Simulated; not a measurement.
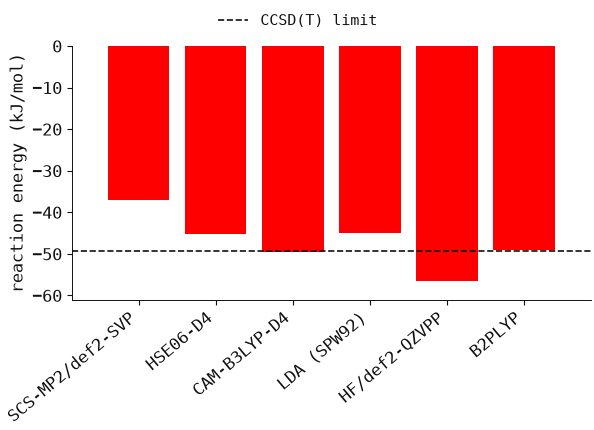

Electronic reaction energy of SnH₃O₂Br ([OH][SnH]([OH])[Br]) + CH₇ClSi₂ (C[SiH2][SiH2]Cl) → CH₅BrOSn ([CH3][SnH]([OH])[Br]) + Si₂H₅OCl (O[SiH2][SiH2]Cl) (SMILES in brackets) at several levels (functionals in def2-TZVPP unless a basis is named), isolated molecules at PBE0-D4 triple-zeta geometries, minima by their frequencies, no zero-point or thermal terms. The line is frozen-core CCSD(T) at the basis limit (MP2 extrapolated from triple and quadruple zeta, plus CCSD(T) less MP2 in a smaller set). B2PLYP holds a correlation term that converges slowly with the basis, so part of the distance to the limit is basis error. No dispersion term is added to B2PLYP. The distance of SCS-MP2/def2-SVP to the limit includes basis error. Core potentials past Kr.

Question: What do zero-point energy and temperature add?

Answer: Zero-point change 1.3 kJ/mol; at 298.15 K and 1 bar the CCSD(T) limit plus thermal terms gives an enthalpy of reaction of −48.1 and a free energy of −49.9 kJ/mol (harmonic PBE0-D4 modes, ideal gas).

Question: Which level comes closest to the line (CCSD(T) limit), and which misses most?

Answer: Closest CAM-B3LYP-D4 (−49.5 kJ/mol), against −49.4 kJ/mol; farthest SCS-MP2/def2-SVP (−37.1 kJ/mol).

Caveats: no scalar relativity up to krypton; outer-core shells are correlated without core-valence functions, which makes the correlated values less sure; spin-orbit coupling is left out, and with Sn it can shift these values; one conformer of each flexible molecule.
